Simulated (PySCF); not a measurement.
## Electronic structure of C$_{7}$H$_{14}$N$_{2}$ in real space

Input

```
{"job": {"kind": "nmr", "xc": "PBE0", "basis": "pcSseg-1"}, "charge": 0, "multiplicity": 1}
C     -3.374542    -0.378457     0.546568
C     -2.017035     0.302559     0.667796
C     -1.105031     0.001726    -0.528632
C     -0.635355    -1.436440    -0.540327
N      0.613038    -1.569104    -0.342834
N      1.194201    -0.371082    -0.132084
C      2.576648    -0.236785    -0.508069
C      3.296403     0.767564     0.384201
C      0.256055     0.714988    -0.429327
H     -3.266205    -1.459744     0.543325
H     -4.010068    -0.102517     1.384858
H     -3.871887    -0.079867    -0.374321
H     -1.520576    -0.025298     1.584221
H     -2.163031     1.384278     0.730640
H     -1.640342     0.252976    -1.450218
H     -1.271570    -2.291076    -0.660055
H      3.023791    -1.226601    -0.399925
H      2.669460     0.074151    -1.562483
H      4.347220     0.817044     0.111762
H      3.216190     0.467516     1.425429
H      2.863854     1.759045     0.273934
H      0.279423     1.454038     0.374534
H      0.534607     1.208071    -1.370675
```

Launched as:

```sh
OMP_NUM_THREADS=1 python probes_run.py task.json out
```

Geometry: GFN2-xTB.

The calculation used PySCF 2.14.0, PBE0/pcSseg-1, SCF density, gas phase, non-relativistic.

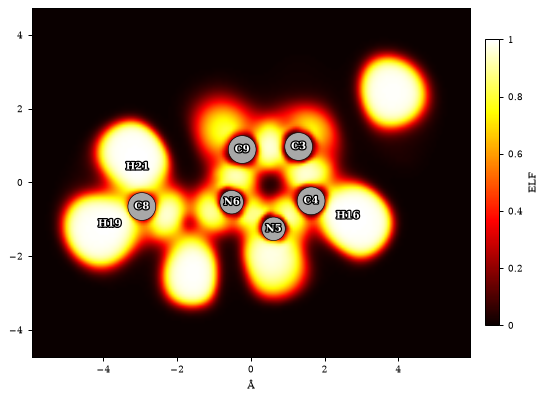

Figure 1. Electron localisation function on the plane of atoms N5, C4 and H16. Grey discs cover the atomic cores.

Question: Interpret the plot.

Answer: Atoms in the plane: C, N and H. C–N (1.27 Å): the ELF peaks at about 0.90 between the atoms; a multiple bond. N–N (1.35 Å): the ELF peaks at about 0.90 between the atoms: a covalent bond. C–C (1.51 Å): the ELF peaks at about 0.95 between the atoms (a shared electron pair). C–H (1.07 Å): the ELF climbs to about 1 towards the hydrogen, as it does in any bond to H; a covalent bond by its length. C–N (1.47 Å): the ELF peaks at about 0.95 between the atoms: a shared electron pair. The ELF also peaks beside N5, away from the bonds: lone-pair regions.

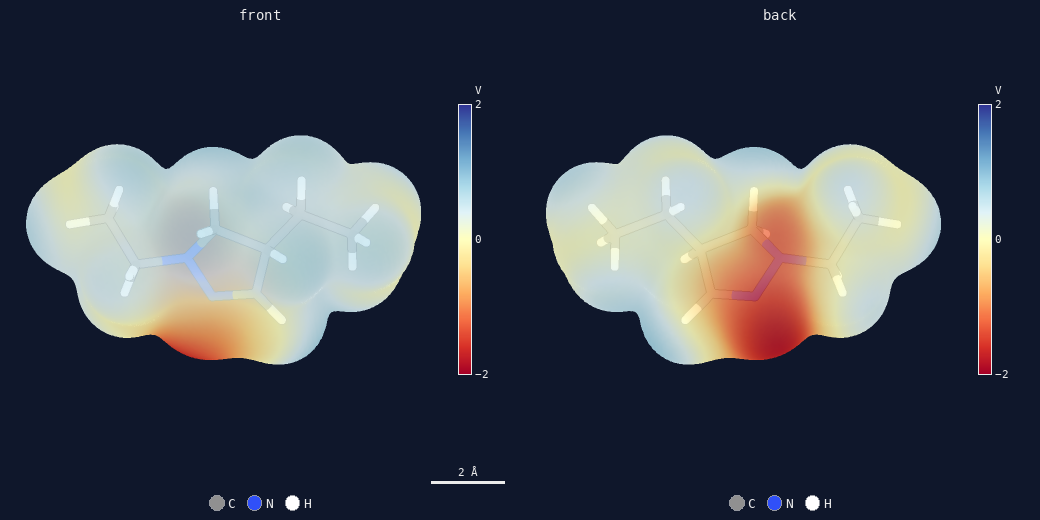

Figure 2. The electrostatic potential painted on the density surface at 0.002 e/bohr³, seen from the front and from behind; the colour scale runs from red (negative) to blue (positive).

Question: Where is the surface potential most negative and most positive?

Answer: The most negative region (about −1.8 V) lies over N5, the most positive (about +0.8 V) over H16. N5 is a likely acceptor of a hydrogen bond.

Question: How polar is the molecule by this calculation?

Answer: Its dipole moment is 2.07 D.

Timing: the PBE0/pcSseg-1 NMR shielding run behind this (23 atoms in its input) needed 3.1 min of wall time on one thread (processor not recorded).
